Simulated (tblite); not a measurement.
# C3H4ClN (SMILES [H]/N=C\C(=C)Cl): IPEA1-xTB

Aim: the electronic atomisation energy of C3H4ClN at IPEA1-xTB, from 5 runs. 

The calculation is run with tblite 0.8.0.

12 further runs of the same task are left out: 12 set aside as unsound or not needed.

**1. The structure to begin with**

The species is C3H4ClN (9 atoms), meant as a singlet with charge 0. SMILES: `[H]/N=C\C(=C)Cl`. The shape is that of a GFN2-xTB optimisation. This is one conformer, not always the lowest.

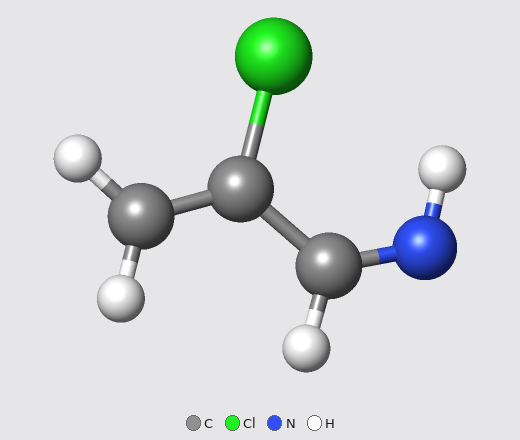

Viewed from a chosen angle; carbon grey, chlorine green, nitrogen blue, hydrogen white.

**2. Energy and gradient at IPEA1-xTB**

script.py

```python
import json
import numpy as np
from tblite.interface import Calculator

symbols = ["C", "C", "Cl", "C", "N", "H", "H", "H", "H"]
numbers = np.array([6, 6, 17, 6, 7, 1, 1, 1, 1])
positions = np.array([
    [-0.386540, 0.158860, 1.487680],
    [0.195130, 0.253800, 0.296550],
    [1.568180, 1.290290, 0.062340],
    [-0.253240, -0.485980, -0.891080],
    [0.229440, -0.464960, -2.048290],
    [-1.236850, -0.485080, 1.629380],
    [-0.038740, 0.709410, 2.343940],
    [-1.114670, -1.125850, -0.721880],
    [1.037310, 0.149520, -2.158640],
]) / 0.529177210903

xtb = Calculator("IPEA1-xTB", numbers, positions, charge=0, uhf=0)
xtb.set("verbosity", 0)
xtb.set("accuracy", 0.1)
xtb.add("spin-polarization", 1.0)
sp = xtb.singlepoint()

print(f"total energy: {sp.get('energy') * 627.5095:.8f} kcal/mol")
eps = np.atleast_2d(sp.get("orbital-energies")) * 27.211386
occ = np.atleast_2d(sp.get("orbital-occupations"))
filled = occ.sum(axis=0) if eps.shape[0] == 1 else occ[0]
homo = np.nonzero(filled > 0.5)[0].max()
print("  MO   occupation   energy/eV")
for i in range(max(0, homo - 4), min(eps.shape[1], homo + 5)):
    print(f"{i + 1:4d} {filled[i]:10.4f} {eps[0, i]:12.4f}")
mu = sp.get("dipole") * 2.541746
print(f"Dipole moment: {np.linalg.norm(mu):.4f} D, components " + " ".join(f"{c:.4f}" for c in mu))
q = sp.get("charges")
g = sp.get("gradient")
print("atom     charge      dE/dx        dE/dy        dE/dz   (Eh/bohr)")
for i, s in enumerate(symbols):
    print(f"{s:<2}{i + 1:<3} {q[i]:9.4f} {g[i, 0]:12.7f} {g[i, 1]:12.7f} {g[i, 2]:12.7f}")
print(f"gradient norm {np.linalg.norm(g):.6f} Eh/bohr")
out = {k: np.asarray(sp.get(k)).tolist() for k in ("energy", "gradient", "charges", "dipole", "orbital-energies", "orbital-occupations")}
out.update(symbols=symbols, positions=(positions * 0.529177210903).tolist())
json.dump(out, open("results.json", "w"))
```

Run with:

```sh
$ python script.py
```

Output:

```text
total energy: -11030.00973794 kcal/mol
  MO   occupation   energy/eV
  10     1.0000     -14.2859
  11     1.0000     -13.4811
  12     1.0000     -12.9266
  13     1.0000     -11.9961
  14     1.0000     -11.9228
  15     0.0000      -7.5481
  16     0.0000      -5.8098
  17     0.0000      -4.9285
  18     0.0000      -4.5766
Dipole moment: 3.3862 D, components -1.6383 -0.3986 2.9366
atom     charge      dE/dx        dE/dy        dE/dz   (Eh/bohr)
C 1     -0.0389   -0.0079812   -0.0038850    0.0078997
C 2      0.0593   -0.0083391   -0.0036539    0.0090936
Cl3     -0.1370    0.0182065    0.0139250   -0.0024999
C 4      0.0812    0.0052781    0.0003725   -0.0113767
N 5     -0.3010   -0.0056222   -0.0031127    0.0039164
H 6      0.0612    0.0032153    0.0019649   -0.0019235
H 7      0.0655   -0.0001663   -0.0015618   -0.0042679
H 8      0.0527   -0.0000267   -0.0011985   -0.0037504
H 9      0.1570   -0.0045644   -0.0028506    0.0029087
gradient norm 0.033823 Eh/bohr
```

It took 0.63 s on 1 thread of Intel Xeon at 2.50GHz (Skylake/Cascade Lake), shared host.

**3. The C atom: a single-point energy at IPEA1-xTB**

xtb_job.py

```python
# IPEA1-xTB single point with ASE
import json
import numpy as np
from ase import Atom, Atoms
from tblite.ase import TBLite
from ase.units import kJ, mol as mol_
from ase.units import Debye

atoms = Atoms([
    Atom("C", (0.000000, 0.000000, 0.000000)),
])
start = atoms.get_positions()

atoms.calc = TBLite(
    method="IPEA1-xTB",
    charge=0,
    multiplicity=3,
    accuracy=0.1,
    spin_polarization=1.0,
    verbosity=0,
)
print(f"E: {atoms.get_potential_energy() / (kJ / mol_):.6f} kJ/mol")
print(f"Dipole: {np.linalg.norm(atoms.get_dipole_moment()) / Debye:.4f} D")
for a, q in zip(atoms, atoms.get_charges()):
    print(f"{a.symbol}{a.index + 1} {q:+.4f}")
json.dump(dict(energy=atoms.get_potential_energy(), forces=atoms.get_forces().tolist(), dipole=atoms.get_dipole_moment().tolist(), charges=atoms.get_charges().tolist(),
               symbols=atoms.get_chemical_symbols(), start=start.tolist(), final=atoms.positions.tolist()), open("results.json", "w"))
```

Run the same way, it converges to -1.93940 Eh (log not shown).

**4. The Cl atom: the energy at IPEA1-xTB**

geom.xyz

```xyz
1

Cl     0.000000     0.000000     0.000000
```

calc.py

```python
import json
import numpy as np
from tblite.interface import Calculator
from tblite.interface import symbols_to_numbers

symbols = list(map(str, np.loadtxt("geom.xyz", skiprows=2, usecols=0, dtype=str, ndmin=1)))
numbers = np.array(symbols_to_numbers(symbols))
positions = np.loadtxt("geom.xyz", skiprows=2, usecols=(1, 2, 3), ndmin=2) / 0.5291772

tb = Calculator("IPEA1-xTB", numbers, positions, charge=0, uhf=1)
tb.set("accuracy", 0.1)
tb.add("spin-polarization", 1.0)
res = tb.singlepoint()

print(f"total energy: {res.get('energy') * 627.5095:.8f} kcal/mol")
eps = np.atleast_2d(res.get("orbital-energies")) * 27.211386
occ = np.atleast_2d(res.get("orbital-occupations"))
filled = occ.sum(axis=0) if eps.shape[0] == 1 else occ[0]
homo = np.nonzero(filled > 0.5)[0].max()
print(f"HOMO {eps[0, homo]:.4f} eV")
if homo + 1 < eps.shape[1]:
    print(f"LUMO {eps[0, homo + 1]:.4f} eV, gap {eps[0, homo + 1] - eps[0, homo]:.4f} eV")
mu = res.get("dipole") * 2.541746
print(f"|mu|: {np.linalg.norm(mu):.4f} D, components " + " ".join(f"{c:.4f}" for c in mu))
q = res.get("charges")
print("Charges:", " ".join(f"{s}{i + 1}={c:+.4f}" for i, (s, c) in enumerate(zip(symbols, q))))
out = {k: np.asarray(res.get(k)).tolist() for k in ("energy", "gradient", "charges", "dipole", "orbital-energies", "orbital-occupations")}
out.update(symbols=symbols, positions=(positions * 0.529177210903).tolist())
json.dump(out, open("results.json", "w"))
```

Run the same way, it converges to -4.28127 Eh (log not shown).

**5. The H atom: a single-point energy at IPEA1-xTB**

run.py

```python
import json
import numpy as np
from ase import Atom, Atoms
from tblite.ase import TBLite
from ase.units import kJ, mol as mol_
from ase.units import Debye

mol = Atoms([
    Atom("H", (0.000000, 0.000000, 0.000000)),
])
start = mol.get_positions()

mol.calc = TBLite(
    method="IPEA1-xTB",
    multiplicity=2,
    accuracy=0.1,
    spin_polarization=1.0,
    verbosity=0,
)
print(f"Energy: {mol.get_potential_energy() / (kJ / mol_):.6f} kJ/mol")
print(f"Dipole: {np.linalg.norm(mol.get_dipole_moment()) / Debye:.4f} D")
print("Charges:", np.round(mol.get_charges(), 4))
json.dump(dict(energy=mol.get_potential_energy(), forces=mol.get_forces().tolist(), dipole=mol.get_dipole_moment().tolist(), charges=mol.get_charges().tolist(),
               symbols=mol.get_chemical_symbols(), start=start.tolist(), final=mol.positions.tolist()), open("results.json", "w"))
```

Run the same way, it converges to -0.42249 Eh (log not shown).

**6. The N atom: a single-point energy at IPEA1-xTB**

geom.xyz

```xyz
1

N      0.000000     0.000000     0.000000
```

run.py

```python
import json
import numpy as np
from tblite.interface import Calculator
from tblite.interface import symbols_to_numbers

symbols = list(map(str, np.loadtxt("geom.xyz", skiprows=2, usecols=0, dtype=str, ndmin=1)))
numbers = np.array(symbols_to_numbers(symbols))
positions = np.loadtxt("geom.xyz", skiprows=2, usecols=(1, 2, 3), ndmin=2) / 0.5291772

calculator = Calculator("IPEA1-xTB", numbers, positions, charge=0, uhf=3)
calculator.set("accuracy", 0.1)
calculator.add("spin-polarization", 1.0)
wfn = calculator.singlepoint()

print(f"E(total): {wfn.get('energy') * 627.5095:.8f} kcal/mol")
eps = np.atleast_2d(wfn.get("orbital-energies")) * 27.211386
occ = np.atleast_2d(wfn.get("orbital-occupations"))
filled = occ.sum(axis=0) if eps.shape[0] == 1 else occ[0]
homo = np.nonzero(filled > 0.5)[0].max()
print(f"HOMO {eps[0, homo]:.4f} eV")
if homo + 1 < eps.shape[1]:
    print(f"LUMO {eps[0, homo + 1]:.4f} eV, gap {eps[0, homo + 1] - eps[0, homo]:.4f} eV")
mu = wfn.get("dipole") * 2.541746
print(f"Dipole moment: {np.linalg.norm(mu):.4f} D, components " + " ".join(f"{c:.4f}" for c in mu))
q = wfn.get("charges")
print("Charges:", " ".join(f"{s}{i + 1}={c:+.4f}" for i, (s, c) in enumerate(zip(symbols, q))))
out = {k: np.asarray(wfn.get(k)).tolist() for k in ("energy", "gradient", "charges", "dipole", "orbital-energies", "orbital-occupations")}
out.update(symbols=symbols, positions=(positions * 0.529177210903).tolist())
json.dump(out, open("results.json", "w"))
```

Run the same way, it converges to -3.47198 Eh (log not shown).

**7. Outcome**

Level: IPEA1-xTB.

| quantity | value |
| --- | --- |
| molecule: total energy | -17.57744 Eh |
| molecule: dipole moment | 3.39 D |
| molecule: HOMO energy | -11.92 eV |
| molecule: LUMO energy | -7.55 eV |
| molecule: HOMO–LUMO gap | 4.37 eV |
| molecule: largest force on an atom | 1.186 eV/Å |
| C atom: total energy | -1.93940 Eh |
| C atom: dipole moment | 0.00 D |
| C atom: largest force on an atom | 0.000 eV/Å |
| Cl atom: total energy | -4.28127 Eh |
| Cl atom: dipole moment | 0.00 D |
| Cl atom: HOMO energy (as the program lists it) | -13.90 eV |
| Cl atom: LUMO energy (as the program lists it) | -2.18 eV |
| Cl atom: largest force on an atom | 0.000 eV/Å |
| H atom: total energy | -0.42249 Eh |
| H atom: dipole moment | 0.00 D |
| H atom: largest force on an atom | 0.000 eV/Å |
| N atom: total energy | -3.47198 Eh |
| N atom: dipole moment | 0.00 D |
| N atom: HOMO energy (as the program lists it) | -16.50 eV |
| N atom: LUMO energy (as the program lists it) | -8.13 eV |
| N atom: largest force on an atom | 0.000 eV/Å |
| electronic atomisation energy | 63.022 eV |

In words: Taking the molecule apart into free atoms costs 63.02 eV (1453 kcal/mol), before zero-point energy and without spin-orbit coupling. The largest force (molecule) is 1.19 eV/Å: the shape isn't a stationary point for this species at this level. Tight-binding and semi-empirical models aren't fitted to free atoms, so this value can be far from the true one.
